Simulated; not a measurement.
The calculation's input:

```
crystal:
  periodic: [false, false, false]
  atoms:
    - {symbol: Cu, position_ang: [1.082442, 0.197114, 0.436822]}
    - {symbol: O, position_ang: [0.219546, -1.373450, 3.139190]}
    - {symbol: H, position_ang: [0.597363, -1.945397, 2.431389]}
    - {symbol: H, position_ang: [-0.504500, -0.922218, 2.632518]}
    - {symbol: O, position_ang: [1.939107, 0.373807, 2.295088]}
    - {symbol: H, position_ang: [1.321469, -0.253626, 2.824837]}
    - {symbol: H, position_ang: [1.697605, 1.280548, 2.568373]}
    - {symbol: O, position_ang: [-0.964253, 0.185483, 1.265194]}
    - {symbol: C, position_ang: [-1.797743, 1.099154, 0.981729]}
    - {symbol: C, position_ang: [-3.249711, 0.846866, 1.327358]}
    - {symbol: C, position_ang: [-1.440472, 2.347685, 0.385979]}
    - {symbol: C, position_ang: [-0.125877, 2.778063, 0.171104]}
    - {symbol: C, position_ang: [0.097171, 4.216921, -0.350781]}
    - {symbol: F, position_ang: [0.814006, 4.925831, 0.548343]}
    - {symbol: F, position_ang: [-1.059114, 4.882422, -0.571567]}
    - {symbol: F, position_ang: [0.786296, 4.189611, -1.506729]}
    - {symbol: O, position_ang: [0.978028, 2.167320, 0.369910]}
    - {symbol: H, position_ang: [-3.346754, 0.730805, 2.427171]}
    - {symbol: H, position_ang: [-3.569491, -0.115251, 0.877973]}
    - {symbol: H, position_ang: [-3.925340, 1.654455, 0.991545]}
    - {symbol: H, position_ang: [-2.242522, 3.055498, 0.146486]}
    - {symbol: O, position_ang: [1.266585, -1.767881, 0.587328]}
    - {symbol: C, position_ang: [1.153947, -2.604621, -0.377849]}
    - {symbol: C, position_ang: [1.262682, -4.060277, 0.009432]}
    - {symbol: C, position_ang: [0.933277, -2.256601, -1.731318]}
    - {symbol: C, position_ang: [0.778602, -0.933064, -2.179869]}
    - {symbol: C, position_ang: [0.503702, -0.689419, -3.682942]}
    - {symbol: F, position_ang: [-0.707701, -0.116457, -3.837062]}
    - {symbol: F, position_ang: [0.517641, -1.833343, -4.404928]}
    - {symbol: F, position_ang: [1.431558, 0.138653, -4.197051]}
    - {symbol: O, position_ang: [0.819784, 0.142414, -1.509809]}
    - {symbol: H, position_ang: [0.435253, -4.317268, 0.703601]}
    - {symbol: H, position_ang: [2.209058, -4.225366, 0.563205]}
    - {symbol: H, position_ang: [1.222043, -4.736933, -0.862696]}
    - {symbol: H, position_ang: [0.866292, -3.061490, -2.471963]}
basis:
  gaussian: {orbitals: def2-TZVP, fitting: {mean_field: def2-universal-jkfit}, initial_orbitals: start.molden}
magnetization: {spin_polarized: true, initial_magnetization: 1}
hamiltonian: {xc: pbe0, dispersion: d4}
scf: {omitted_lower_state_checks: [starts]}
output: {orbitals: {seedname: orbitals}}
```

Command:

```sh
dft run in.yaml --threads 2 --pin off --events-out ev --progress --plain --max-ram 32768MiB --backend cuda --devices 0, --max-vram 18GiB
```

Geometry: PBE-D4/def2-SVP.

These are results of UKS PBE0-D4/def2-TZVP, not measurements.

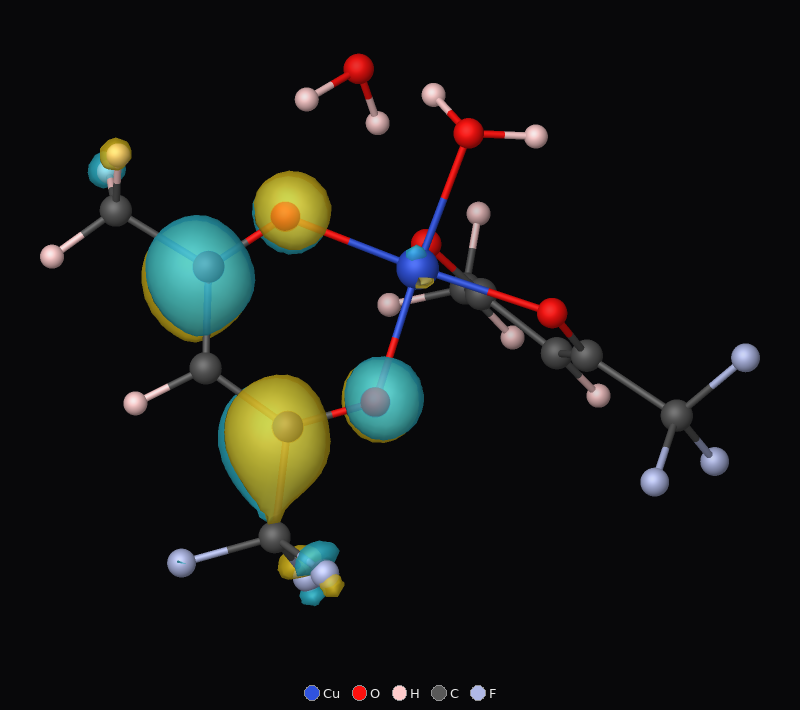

C₁₀H₁₀CuF₆O₅···H₂O (cis-Cu(H2O)2(tfac)2) (doublet). The LUMO (α) at ±0.15 Å⁻³ᐟ² (yellow and cyan are the two phases), seen at a tilt.

Question: Describe this orbital and give its energy.

Answer: By Hirshfeld shares it lies mainly on C26 (about 25 %), C23 (about 25 %), O31 (about 15 %), O22 (about 10 %) and C25 (about 10 %). Its energy is −2.41 eV.

Timing: the PBE0-D4/def2-TZVP single point behind this (35 atoms in its input) took 20 s of wall time on one NVIDIA H100 GPU, with 2 threads of AMD EPYC 7R13. The host and GPU were shared, so the time is rough. The program was a development build.
